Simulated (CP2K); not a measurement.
# C 1s spectrum of ethanethiol

The C K edge of one free molecule of ethanethiol (C₂H₆S), computed by linear-response time-dependent DFT in CP2K (PBE with 45 % exact exchange, aug-cc-pVDZ basis) at a relaxed geometry; the core level is corrected by the GW2X method. Each line is drawn as a Gaussian of 0.4 eV full width. Dashed lines mark the ionisation thresholds.

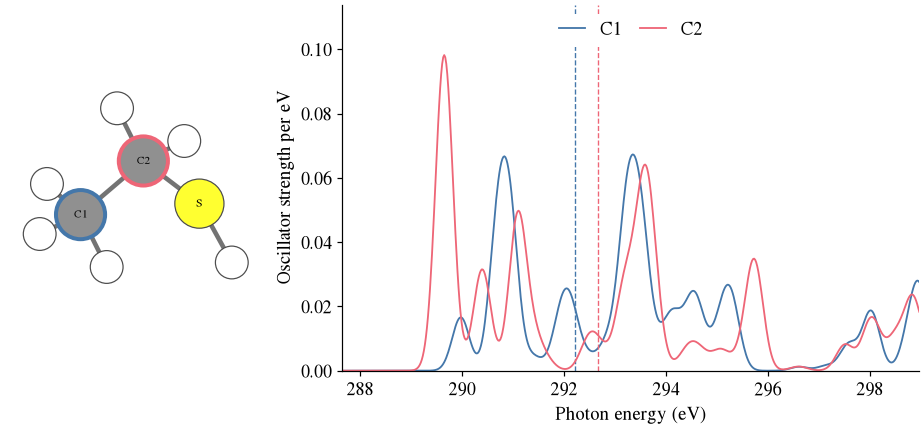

The first maxima lie at 289.7 eV for C2 (bonded to C, S and two H) and 290.0 eV, a weak one, for C1 (bonded to C and three H). The level of C2 is the deepest: its ionisation energy, 292.7 eV, exceeds that of C1 by 0.4 eV. Against measured spectra such C 1s lines come out up to 2.5 eV too high, by how much varies from molecule to molecule. Vibrations aren't included. Past the threshold the finite basis replaces the continuum by separate lines, which shouldn't be read one by one.

Measured cost: 19 s on 2 threads of Arm Neoverse V1, shared host (CP2K, core-level spectrum, PBEh(45%), all-electron, C2H6S, 9 atoms, basis aug-cc-pVDZ).
